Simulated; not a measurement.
# CaAgPd in the AlB2 type: lattice stability ahead of a resistivity run

The plan: relax CaAgPd in the AlB2 type, check its phonons, and, if the lattice is stable, compute its Eliashberg function and ρ(T).

Calculated with an electronic-structure code; DFT PBEsol, scalar-relativistic, plane waves, PAW; PAW set soft_1.

The structure was built from a prototype and need not be the compound's stable phase.

## Step 1: The starting structure

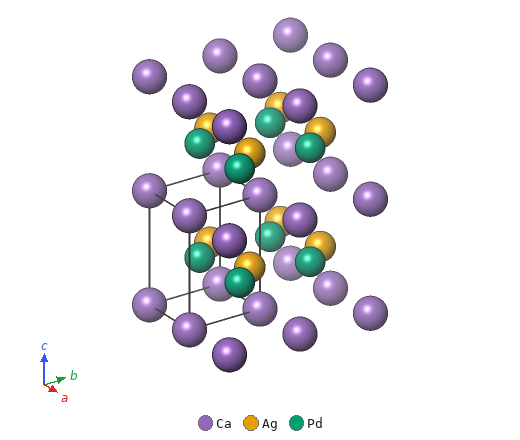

The starting structure, seen slightly off an axis (calcium purple, silver orange, palladium teal). 2×2×2 cells are drawn. Some periodic images of atoms are drawn too.

Coordinates:

```cif
data_structure
_symmetry_space_group_name_H-M 'P-6m2'
_symmetry_Int_Tables_number 187
_cell_length_a 4.3579
_cell_length_b 4.3579
_cell_length_c 4.5758
_cell_angle_alpha 90.000
_cell_angle_beta 90.000
_cell_angle_gamma 120.000
_cell_volume 75.26
loop_
_atom_site_label
_atom_site_type_symbol
_atom_site_symmetry_multiplicity
_atom_site_Wyckoff_symbol
_atom_site_fract_x
_atom_site_fract_y
_atom_site_fract_z
_atom_site_occupancy
Ca1 Ca 1 a 0.00000 0.00000 0.00000 1
Ag1 Ag 1 d 0.33333 0.66667 0.50000 1
Pd1 Pd 1 f 0.66667 0.33333 0.50000 1
```

## Step 2: Relaxation

The structure is brought to rest under this functional.

The input, input.yaml:

```yaml
crystal:
  lattice:
    - [4.35786, 0.0, 0.0]
    - [-2.17893, 3.77402, 0.0]
    - [0.0, 0.0, 4.57575]
  atoms:
    - { symbol: Ca, position: [0.0, 0.0, 0.0] }
    - { symbol: Ag, position: [0.33333333, 0.66666667, 0.5] }
    - { symbol: Pd, position: [0.66666667, 0.33333333, 0.5] }
kpoints:
  mp_grid: { grid: [9, 9, 6] }
hamiltonian:
  xc: pbesol
  pseudopotentials: { kind: paw, paw: { folder: soft_1 }, xc_functional: pbe }
scf:
  occupations: { method: gaussian, width: 0.1 }
output:
  forces: true
  stress: true
  eigenvalues: true
relax:
  adjacent_minimum: "off"
  f_tol: 0.005
  max_steps: 80
  cell: { stress_tol: 0.05 }
```

Started as:

```console
> dft run input.yaml --threads 4 --pin off --max-ram 12288MiB --backend cpu --events-out ev --progress --plain --runs-dir out
```

Numbers of over 12 decimals in the logs are rounded to 6 here.

Output:

```text
Engine: dft, x86_64-unknown-linux-gnu
Pseudopotentials: kind: paw
Pseudopotential: Ca, paw, valence charge 10, recommended cutoff 420 eV (normal), soft_1/Ca.paw
Pseudopotential: Ag, paw, valence charge 19, recommended cutoff 420 eV (normal), soft_1/Ag.paw
Pseudopotential: Pd, paw, valence charge 18, recommended cutoff 420 eV (normal), soft_1/Pd.paw
Functional definition: PBEsol
  exchange = pbesol_x
  correlation = pbesol_c
Crystal: 3 atoms, lattice volume = 75.256 Å³
Basis set: ecut = 420 eV, 1509 PW (Γ), exchange–correlation on 60×60×64 points (8 copies of the dense FFT grid, shifted against one another)
Bands: 29, of which v1, the nominal top of the filled ones, is band 24 counted from 1 (23 counted from 0)
Symmetry: 12 space group operations
Space group: P-6m2 (ITA 187), of the structure as read, at distance tolerance 4.2e-5 Å
k-points: 48 of 486 (time reversal used)
Non-local potential: Ca, projectors of the file, l = 0: 3, l = 1: 2, l = 2: 2
Non-local potential: Ag, projectors of the file, l = 0: 3, l = 1: 2, l = 2: 2, l = 3: 1
Non-local potential: Pd, projectors of the file, l = 0: 2, l = 1: 2, l = 2: 2, l = 3: 1
PAW form: soft (Blöchl's): semilocal exchange-correlation on the pseudo side does not see the compensation charge
PAW frozen core: Ca, regenerated for the run's functional, and the local potential with it (the file was generated under x = pbe(κ = 0.804, μ = 0.219515), c = pbe(β = 0.066725))
PAW frozen core: Ag, regenerated for the run's functional, and the local potential with it (the file was generated under x = pbe(κ = 0.804, μ = 0.219515), c = pbe(β = 0.066725))
PAW frozen core: Pd, regenerated for the run's functional, and the local potential with it (the file was generated under x = pbe(κ = 0.804, μ = 0.219515), c = pbe(β = 0.066725))
PAW one-centre angular grid: Ca, 110 points (default); XC on 64 Gauss nodes
PAW one-centre angular grid: Ag, 590 points (default); XC on 64 Gauss nodes
PAW one-centre angular grid: Pd, 590 points (default); XC on 64 Gauss nodes
Initial density: superposition of atomic densities (chi_scale 0.1, normalization cell, long waves kept (reshape's long-wave potential 0.00 eV rms))
Initial wavefunctions: pseudopotential atomic-orbital guess
Functional: x = pbesol(κ = 0.804, μ = 0.123457), c = pbesol(β = 0.046)
SCF iter   1: F=—  HF=-16240.492666 eV  |F-HF|=—  |Δ(HF+E_count)|=         —  Δρ=4.68e-1  dr2=3.71e2  ethr=3.10e-3  ⟨swp⟩=7.8  Hψ=6995  notcnv=0
preconditioner: auto → Kerker (q_TF=auto, 2.522 Å⁻¹)  [metal: Δε(μ)=0.005 eV  Ē_g=3.843 eV  σ=0.100 eV  W_gap=0.03  n_scr=20 (ndim 8)  ℏωp=20.5 eV  f_vac=0.000  D(μ)=9.73/eV (n_scr^D=144)]
SCF iter   2: F=—  HF=-16226.570181 eV  |F-HF|=—  |Δ(HF+E_count)|=    1.39e1  Δρ=1.06e-1  dr2=1.19e1  ethr=3.10e-3  ⟨swp⟩=4.7  Hψ=3532  notcnv=0  defer=5
SCF iter   3: F=—  HF=-16224.154312 eV  |F-HF|=—  |Δ(HF+E_count)|=    2.42e0  Δρ=5.07e-2  dr2=3.08e0  ethr=3.10e-3  ⟨swp⟩=3.0  Hψ=2890  notcnv=0  defer=46
SCF iter   4: F=—  HF=-16223.312877 eV  |F-HF|=—  |Δ(HF+E_count)|=   8.41e-1  Δρ=1.35e-2  dr2=2.58e-1  ethr=3.10e-3  ⟨swp⟩=3.5  Hψ=2634  notcnv=0  defer=49
SCF iter   5: F=—  HF=-16223.266625 eV  |F-HF|=—  |Δ(HF+E_count)|=   4.63e-2  Δρ=3.89e-3  dr2=1.16e-2  ethr=5.49e-4  ⟨swp⟩=2.6  Hψ=2392  notcnv=0  defer=55
SCF iter   6: F=—  HF=-16223.265162 eV  |F-HF|=—  |Δ(HF+E_count)|=   1.46e-3  Δρ=1.51e-3  dr2=3.72e-3  ethr=2.47e-5  ⟨swp⟩=2.2  Hψ=2332  notcnv=0  defer=56
SCF iter   7: F=—  HF=-16223.264824 eV  |F-HF|=—  |Δ(HF+E_count)|=   3.38e-4  Δρ=9.45e-4  dr2=1.68e-3  ethr=7.91e-6  ⟨swp⟩=2.3  Hψ=1908  notcnv=0  defer=56
SCF iter   8: F=—  HF=-16223.264637 eV  |F-HF|=—  |Δ(HF+E_count)|=   1.87e-4  Δρ=5.90e-4  dr2=7.21e-4  ethr=3.57e-6  ⟨swp⟩=1.0  Hψ=1346  notcnv=0  defer=56
SCF iter   9: F=—  HF=-16223.264535 eV  |F-HF|=—  |Δ(HF+E_count)|=   1.02e-4  Δρ=3.19e-4  dr2=2.16e-4  ethr=1.53e-6  ⟨swp⟩=1.2  Hψ=1346  notcnv=0  defer=56
SCF iter  10: F=—  HF=-16223.264475 eV  |F-HF|=—  |Δ(HF+E_count)|=   6.01e-5  Δρ=5.47e-5  dr2=2.83e-6  ethr=4.59e-7  ⟨swp⟩=2.0  Hψ=2032  notcnv=0  defer=56
SCF iter  11: F=—  HF=-16223.264486 eV  |F-HF|=—  |Δ(HF+E_count)|=   1.13e-5  Δρ=1.80e-5  dr2=4.60e-7  ethr=6.03e-9  ⟨swp⟩=2.3  Hψ=1963  notcnv=0  defer=56
SCF iter  12: F=-16223.264486 eV  HF=-16223.264486 eV  |F-HF|=1.36e-8  |Δ(HF+E_count)|=   2.51e-8  Δρ=5.50e-6  dr2=3.76e-8  ethr=2.13e-10  ⟨swp⟩=9.9  Hψ=6702  notcnv=0
SCF 1 converged in 12 iterations: F = -16223.264486 eV  dr2 = 3.76e-8
  greatest PAW one-centre occupation: 1.001 electrons in one spin orbital (limit 2), on the Ag atom at site 1 (counted from 0), in its partial waves of l = 0
relax step   1: F+E_penalty+E_count = -16223.26448639 eV  Δ(F+E_penalty+E_count) = +0.000e0 eV  max|allowed force component| = 1.365e-16 eV/Å  Δτ_max = 0.0000 Å  P = -2.157 GPa  Ω = 75.256 Å³  (12 SCF iters, dr2 threshold 1.00e-7 eV, accepted)
Crystal: 3 atoms, lattice volume = 72.651 Å³
Basis set: ecut = 420 eV, 1461 PW (Γ), exchange–correlation on 60×60×64 points (8 copies of the dense FFT grid, shifted against one another)
Initial density: handed on by an earlier stage of this run
Initial wavefunctions: those handed on with the density
iter 1 solved again at ethr=1.87e-4 eV; its pass at ethr=3.10e-3 eV (dr2=8.78e-2 eV) is discarded
SCF iter   1: F=—  HF=-16223.467103 eV  |F-HF|=—  |Δ(HF+E_count)|=         —  Δρ=7.71e-3  dr2=8.75e-2  ethr=1.87e-4  ⟨swp⟩=1.0  Hψ=6448  notcnv=0
preconditioner: auto → Kerker (q_TF=auto, 2.537 Å⁻¹)  [metal: Δε(μ)=0.037 eV  Ē_g=9.838 eV  σ=0.100 eV  W_gap=0.21  n_scr=20 (ndim 8)  ℏωp=23.5 eV  f_vac=0.000  D(μ)=0.99/eV (n_scr^D=2)]
SCF iter   2: F=—  HF=-16223.453929 eV  |F-HF|=—  |Δ(HF+E_count)|=   1.32e-2  Δρ=3.56e-3  dr2=9.24e-3  ethr=1.86e-4  ⟨swp⟩=2.0  Hψ=1853  notcnv=0
SCF iter   3: F=—  HF=-16223.452471 eV  |F-HF|=—  |Δ(HF+E_count)|=   1.46e-3  Δρ=1.69e-3  dr2=4.47e-3  ethr=1.97e-5  ⟨swp⟩=2.0  Hψ=1622  notcnv=0
SCF iter   4: F=—  HF=-16223.451312 eV  |F-HF|=—  |Δ(HF+E_count)|=   1.16e-3  Δρ=6.15e-4  dr2=6.21e-4  ethr=9.51e-6  ⟨swp⟩=2.3  Hψ=1915  notcnv=0
SCF iter   5: F=—  HF=-16223.451162 eV  |F-HF|=—  |Δ(HF+E_count)|=   1.50e-4  Δρ=2.77e-4  dr2=8.33e-5  ethr=1.32e-6  ⟨swp⟩=2.0  Hψ=1838  notcnv=0
SCF iter   6: F=—  HF=-16223.451146 eV  |F-HF|=—  |Δ(HF+E_count)|=   1.58e-5  Δρ=7.06e-5  dr2=7.16e-6  ethr=1.77e-7  ⟨swp⟩=2.4  Hψ=1946  notcnv=0
SCF iter   7: F=—  HF=-16223.451145 eV  |F-HF|=—  |Δ(HF+E_count)|=   1.31e-6  Δρ=1.79e-5  dr2=4.78e-7  ethr=1.52e-8  ⟨swp⟩=2.0  Hψ=1832  notcnv=0
[...]
SCF iter   5: F=—  HF=-16223.595392 eV  |F-HF|=—  |Δ(HF+E_count)|=   2.70e-4  Δρ=2.69e-4  dr2=8.44e-5  ethr=2.07e-6  ⟨swp⟩=2.0  Hψ=1858  notcnv=0
SCF iter   6: F=—  HF=-16223.595372 eV  |F-HF|=—  |Δ(HF+E_count)|=   1.95e-5  Δρ=7.68e-5  dr2=5.91e-6  ethr=1.80e-7  ⟨swp⟩=2.3  Hψ=1884  notcnv=0
SCF iter   7: F=-16223.595372 eV  HF=-16223.595372 eV  |F-HF|=4.72e-8  |Δ(HF+E_count)|=   4.97e-7  Δρ=1.43e-5  dr2=2.06e-7  ethr=6.38e-10  ⟨swp⟩=4.0  Hψ=6079  notcnv=0
SCF 3 converged in 7 iterations: F = -16223.595372 eV  dr2 = 2.06e-7
relax step   3: F+E_penalty+E_count = -16223.59537185 eV  Δ(F+E_penalty+E_count) = -1.442e-1 eV  max|allowed force component| = 5.002e-17 eV/Å  Δτ_max = 0.0000 Å  P = -0.722 GPa  Ω = 69.463 Å³  energy of the carried Pulay correction = +8.300e-4 eV  (7 SCF iters, dr2 threshold 3.00e-7 eV, accepted)
[...]
relax step   4: F+E_penalty+E_count = -16223.71297087 eV  Δ(F+E_penalty+E_count) = -1.176e-1 eV  max|allowed force component| = 8.172e-17 eV/Å  Δτ_max = 0.0000 Å  P = -1.090 GPa  Ω = 67.680 Å³  energy of the carried Pulay correction = +1.041e-3 eV  (7 SCF iters, dr2 threshold 3.00e-7 eV, accepted)
[...]
relax step   5: F+E_penalty+E_count = -16223.78189850 eV  Δ(F+E_penalty+E_count) = -6.893e-2 eV  max|allowed force component| = 1.403e-16 eV/Å  Δτ_max = 0.0000 Å  P = +0.429 GPa  Ω = 64.418 Å³  energy of the carried Pulay correction = +1.600e-3 eV  (8 SCF iters, dr2 threshold 3.00e-7 eV, accepted)
[...]
relax step   6: F+E_penalty+E_count = -16223.81151165 eV  Δ(F+E_penalty+E_count) = -2.961e-2 eV  max|allowed force component| = 3.392e-17 eV/Å  Δτ_max = 0.0000 Å  P = -0.151 GPa  Ω = 63.175 Å³  energy of the carried Pulay correction = +1.739e-3 eV  (7 SCF iters, dr2 threshold 3.00e-7 eV, accepted)
[...]
relax step   7: F+E_penalty+E_count = -16223.81210793 eV  Δ(F+E_penalty+E_count) = -5.963e-4 eV  max|allowed force component| = 4.472e-17 eV/Å  Δτ_max = 0.0000 Å  P = +0.124 GPa  Ω = 62.541 Å³  energy of the carried Pulay correction = +1.849e-3 eV  (7 SCF iters, dr2 threshold 3.00e-7 eV, accepted)
[...]
relax step   8: F+E_penalty+E_count = -16223.81229284 eV  Δ(F+E_penalty+E_count) = -1.849e-4 eV  max|allowed force component| = 5.243e-17 eV/Å  Δτ_max = 0.0000 Å  P = -0.006 GPa  Ω = 62.796 Å³  energy of the carried Pulay correction = +1.804e-3 eV  (6 SCF iters, dr2 threshold 1.55e-7 eV, accepted)
Basis set: ecut = 420 eV, 1229 PW (Γ), exchange–correlation on 64×64×48 points (8 copies of the dense FFT grid, shifted against one another)
Initial wavefunctions: pseudopotential atomic-orbital guess (no wavefunctions were taken with the density)
iter 1 solved again at ethr=4.56e-6 eV; its pass at ethr=3.10e-3 eV (dr2=2.14e-3 eV) is discarded
SCF iter   1: F=—  HF=-16223.811616 eV  |F-HF|=—  |Δ(HF+E_count)|=         —  Δρ=2.35e-4  dr2=3.04e-6  ethr=4.56e-6  ⟨swp⟩=2.0  Hψ=8715  notcnv=0
eigensolver tolerance schedule: the retry pair's looser diagonalisation over-reported the residual by 704.51 of it (diagonalisation noise at an unbounded share of the residual, at the tolerance the schedule requests for it); recorded, not acted on — ethr = c·dr2/N_el stays at c = 1.0e-1
preconditioner: auto → Kerker (q_TF=auto, 2.600 Å⁻¹)  [metal: Δε(μ)=0.013 eV  Ē_g=10.250 eV  σ=0.100 eV  W_gap=0.08  n_scr=20 (ndim 8)  ℏωp=25.2 eV  f_vac=0.000  D(μ)=1.41/eV (n_scr^D=8)]
SCF iter   2: F=—  HF=-16223.811657 eV  |F-HF|=—  |Δ(HF+E_count)|=   4.13e-5  Δρ=1.21e-4  dr2=9.20e-7  ethr=6.46e-9  ⟨swp⟩=2.1  Hψ=2510  notcnv=0
SCF iter   3: F=—  HF=-16223.811663 eV  |F-HF|=—  |Δ(HF+E_count)|=   5.85e-6  Δρ=3.28e-5  dr2=1.32e-7  ethr=1.96e-9  ⟨swp⟩=2.0  Hψ=1885  notcnv=0
SCF iter   4: F=—  HF=-16223.811663 eV  |F-HF|=—  |Δ(HF+E_count)|=   3.77e-7  Δρ=5.24e-6  dr2=1.18e-8  ethr=2.80e-10  ⟨swp⟩=2.0  Hψ=2474  notcnv=0
SCF iter   5: F=—  HF=-16223.811663 eV  |F-HF|=—  |Δ(HF+E_count)|=  9.64e-11  Δρ=1.68e-6  dr2=1.66e-9  ethr=2.51e-11  ⟨swp⟩=2.2  Hψ=2034  notcnv=0
SCF iter   6: F=—  HF=-16223.811663 eV  |F-HF|=—  |Δ(HF+E_count)|=  5.77e-10  Δρ=4.68e-7  dr2=1.62e-10  ethr=3.54e-12  ⟨swp⟩=2.1  Hψ=1817  notcnv=0
SCF iter   7: F=-16223.811663 eV  HF=-16223.811663 eV  |F-HF|=2.18e-11  |Δ(HF+E_count)|=  1.82e-11  Δρ=1.41e-7  dr2=2.30e-11  ethr=1.00e-12  ⟨swp⟩=5.7  Hψ=5787  notcnv=0
SCF 9 converged in 7 iterations: F = -16223.811663 eV  dr2 = 2.30e-11
relax step   9: F+E_penalty+E_count = -16223.81166329 eV  Δ(F+E_penalty+E_count) = +6.296e-4 eV  max|allowed force component| = 3.392e-17 eV/Å  Δτ_max = 0.0000 Å  P = -0.016 GPa  Ω = 62.796 Å³  stress off target by 3.63e-2 GPa  SCF on the basis re-selected at this cell (its energy is not comparable with the rows above)  (7 SCF iters)
basis re-selected at this cell: Δ(F+E_penalty+E_count) = +6.296e-4 eV, ΔP = -0.010 GPa vs the last step (what re-selecting the basis moved, of the pressure what is left beyond the Pulay correction that the steps carried, after the strain that the cell walked since its last selection, with what the two solves' SCF thresholds leave and, on support functions, any second-order correction that the steps lacked; it is no measure of the basis error at this ecutwfc). The dense FFT grid was sized anew with the basis: this SCF ran on 32×32×24 points, the steps before it on 30×30×32, so part of this shift can come from that change (see relax.cell in the input reference). [rest of the remark cut]
SCF converged after 7 iterations
Free energy (F): -16223.811663 eV
Harris-Foulkes:  -16223.811663 eV  (|F-HF|=2.18e-11)
Internal energy: -16223.804631 eV  (E = F + TS)
E sigma→0 (E₀):  -16223.808147 eV
Entropy (-TS):   -0.007033 eV (-2.344 meV/atom)
Fermi energy:    12.388797 eV
--- Per-component energies (eV) ---
  E_band       = -682.314616
  E_kinetic    = 1174.568245
  E_local      = -5890.779025  (includes V_loc(G=0)·N_el)
  E_nonlocal   = 498.332701
  E_hartree    = 2536.333891
  E_xc         = -422.644162
  E_vxc        = -533.988040  (∫ρ·V_xc dr)
  E_paw        = -8478.582128  (= ΣΔE_a)
  E_vpaw       = -1003.116979  (= ΣTr[D̂ρ^β])
  E_aug_tail   = 0.000578  (compensation charges beyond the density's cutoff)
  E_ewald      = -5641.778790
  E_core_change = 0.744060  (= ΣΔE_core)
  E_smearing   = -0.007033  (= −TS)
  E_closure    = 0.000000  (closes the sum)
  Σ components = -16223.811663   (vs F -16223.811663, Δ=0.00e0)
--- Forces (eV/Å), atoms counted from 1 ---
  atom   1  Ca     0.00000000     0.00000000     0.00000000
  atom   2  Ag    -0.00000000     0.00000000    -0.00000000
  atom   3  Pd     0.00000000     0.00000000     0.00000000
  max |Σ_I F_I| component: 3.24e-17 eV/Å
--- Stress (GPa, compression-positive) ---
       -0.006502       0.000000      -0.000000
        0.000000      -0.006502       0.000000
       -0.000000       0.000000      -0.036280
  P = ⅓ Tr σ = -0.0164 GPa (-0.164 kbar)
--- Band table (eV; the first three rows and the last of 48) ---
  k-point 0: bands = [... 20 lower, 9.9378, 10.7026, 10.7026, 14.2319, 14.2319, 14.7757, 17.4408, 17.4408, ... 1 higher]
  k-point 1: bands = [... 20 lower, 10.1792, 10.5757, 10.5757, 14.7494, 14.7494, 14.9113, 16.9681, 16.9681, ... 1 higher]
  k-point 2: bands = [... 20 lower, 10.3655, 10.3655, 10.6898, 13.5683, 15.9559, 15.9559, 16.4067, 16.4067, ... 1 higher]
  k-point 47: bands = [... 20 lower, 10.4885, 11.2353, 11.7285, 12.4982, 13.7902, 13.8273, 13.9962, 17.4323, ... 1 higher]
--- Relaxed structure (8 steps of the walk, 8 accepted, 1 SCFs on fresh bases) ---
  F+E_penalty+E_count = -16223.81166329 eV   max|allowed force component| = 3.392e-17 eV/Å   (the final SCF, on the basis selected at the relaxed cell)
  cell:  # Å, volume = 62.7957 Å³
    - [4.570641, 0, 0]
    - [-2.285320, 3.958291, -1.3451748421196674e-17]
    - [0, -1.63093620333595e-17, 3.470922]
  atoms:
    - { symbol: Ca, position: [0, 0, 0] }
    - { symbol: Ag, position: [0.333333, 0.666667, 0.500000] }
    - { symbol: Pd, position: [0.666667, 0.333333, 0.500000] }
```

It took 31 s on 4 threads of Intel Xeon at 2.60GHz (Ice Lake), shared host; peak memory 0.55 GiB; 1.9 min of CPU time.

The steps of the relaxation:

```tsv
step	energy less that of the first step (eV)	largest force component (eV/Å)	pressure (GPa)	volume (Å³)
1	0.0000	0.0000	-2.16	75.26
2	-0.1867	0.0000	-1.88	72.65
3	-0.3309	0.0000	-0.72	69.46
4	-0.4485	0.0000	-1.09	67.68
5	-0.5174	0.0000	0.43	64.42
6	-0.5470	0.0000	-0.15	63.18
7	-0.5476	0.0000	0.12	62.54
8	-0.5478	0.0000	-0.01	62.80
9*	-0.5472	0.0000	-0.02	62.80
```

Relaxation steps marked * repeat the geometry before them on a plane-wave basis chosen anew for their cell, so energy and pressure can jump there.

Forces are held to the 12 operations that the run works with; a distortion that breaks them can't arise in this run.

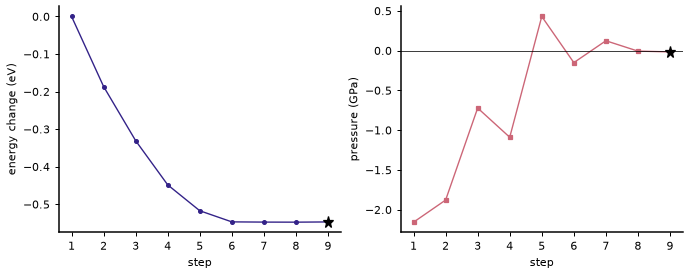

Energy and pressure along the relaxation. Stars mark steps on a basis chosen anew.

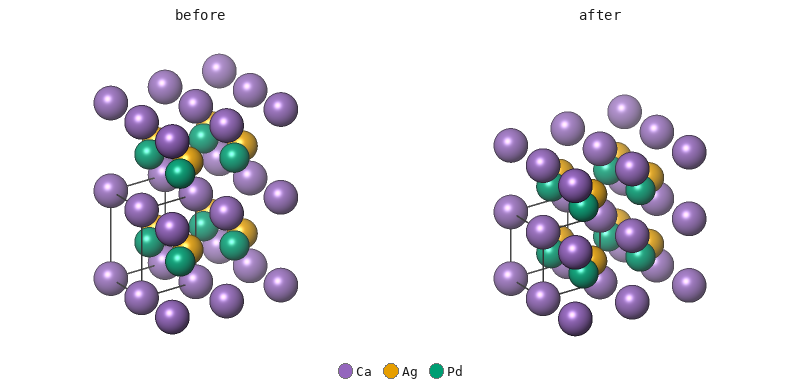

The structure before and after the relaxation, drawn at the same scale.

```tsv
cell as run	before	after	change
a (Å)	4.358	4.571	+4.9 %
b (Å)	4.358	4.571	+4.9 %
c (Å)	4.576	3.471	-24.1 %
volume (Å³/atom)	25.09	20.93	-16.6 %
```

Final coordinates:

```xyz
3
Lattice="4.5706 0.0000 0.0000 -2.2853 3.9583 0.0000 0.0000 0.0000 3.4709" Properties=species:S:1:pos:R:3 pbc="T T T"
Ca    0.0000    0.0000    0.0000
Ag    0.0000    2.6389    1.7355
Pd    2.2853    1.3194    1.7355
```

This step gave:

| Property | Result |
| --- | --- |
| pressure | -0.01643 GPa |
| volume per atom | 20.93 Å³/atom |
| metallic on mesh | yes |
| gap on the k-mesh | 0 eV |

The largest force is now zero by symmetry and the largest stress component 0.036 GPa.

## Step 3: Relaxation

The relaxation is repeated from the new cell as a check.

input.yaml, the sections that differ from step 2:

```yaml
crystal:
  lattice:
    - [4.5706408348, 0.0, 0.0]
    - [-2.2853204174, 3.9582910745, 0.0]
    - [0.0, 0.0, 3.4709218397]
  atoms:
    - { symbol: Ca, position: [0.0, 0.0, 0.0] }
    - { symbol: Ag, position: [0.3333333333, 0.6666666667, 0.5] }
    - { symbol: Pd, position: [0.6666666667, 0.3333333333, 0.5] }
kpoints:
  mp_grid: { grid: [9, 9, 8] }
# hamiltonian, scf, output, relax: as in step 2
```

Output:

```text
[the first part of the log is left out]
  E_paw        = -8478.560499  (= ΣΔE_a)
  E_vpaw       = -1003.072127  (= ΣTr[D̂ρ^β])
  E_aug_tail   = 0.000587  (compensation charges beyond the density's cutoff)
  E_ewald      = -5658.864882
  E_core_change = 0.744060  (= ΣΔE_core)
  E_smearing   = -0.004733  (= −TS)
  E_closure    = -0.000000  (closes the sum)
  Σ components = -16223.815590   (vs F -16223.815590, Δ=0.00e0)
[...]
--- Stress (GPa, compression-positive) ---
       -0.026103       0.000000       0.000000
        0.000000      -0.026103       0.000000
       -0.000000       0.000000      -0.000730
  P = ⅓ Tr σ = -0.0176 GPa (-0.176 kbar)
--- Band table (eV; the first three rows and the last of 60) ---
[...]
--- Relaxed structure (3 steps of the walk, 3 accepted, 1 SCFs on fresh bases) ---
[...]
cell:  # Å, volume = 62.4442 Å³
    - [4.581776, 0.0, 0.0]
    - [-2.290888, 3.967935, 0.0]
    - [0.0, 0.0, 3.434737]
  atoms:
    - { symbol: Ca, position: [0, 0, 0.0] }
    - { symbol: Ag, position: [0.333333, 0.666667, 0.5] }
    - { symbol: Pd, position: [0.666667, 0.333333, 0.5] }
```

It took 14 s on 4 threads; peak memory 0.53 GiB.

The steps of the relaxation:

```tsv
step	energy less that of the first step (eV)	largest force component (eV/Å)	pressure (GPa)	volume (Å³)
1	0.0000	0.0000	-0.06	62.80
2	-0.0008	0.0000	-0.01	62.56
3	-0.0010	0.0000	-0.02	62.44
4	-0.0009	0.0000	-0.02	62.44
```

The log counts 1 steps on a newly chosen plane-wave basis, not all of them marked here; energy and pressure can jump at such steps.

```tsv
conventional cell, symmetrised	before	after	change
a (Å)	4.571	4.582	+0.2 %
b (Å)	4.571	4.582	+0.2 %
c (Å)	3.471	3.435	-1.0 %
volume (Å³/atom)	20.93	20.81	-0.6 %
```

Final coordinates:

```xyz
3
Lattice="4.5818 0.0000 0.0000 -2.2909 3.9679 0.0000 0.0000 0.0000 3.4347" Properties=species:S:1:pos:R:3 pbc="T T T"
Ca    0.0000    0.0000    0.0000
Ag    0.0000    2.6453    1.7174
Pd    2.2909    1.3226    1.7174
```

Numbers from this step:

| Property | Result |
| --- | --- |
| pressure | -0.01765 GPa |
| volume per atom | 20.81 Å³/atom |

The largest force is now zero by symmetry and the largest stress component 0.026 GPa.

[end of part 1 of 3]

[Logs are printed without paths, hosts, clocks, repeated set-up lines and the standing remarks that a program may print on its own settings, such as how far it seeks lower states.]

[Hosts, paths, dates, database ids (printed as entryN), source tags and the programs' standing remarks are cut or masked in the printed files.]
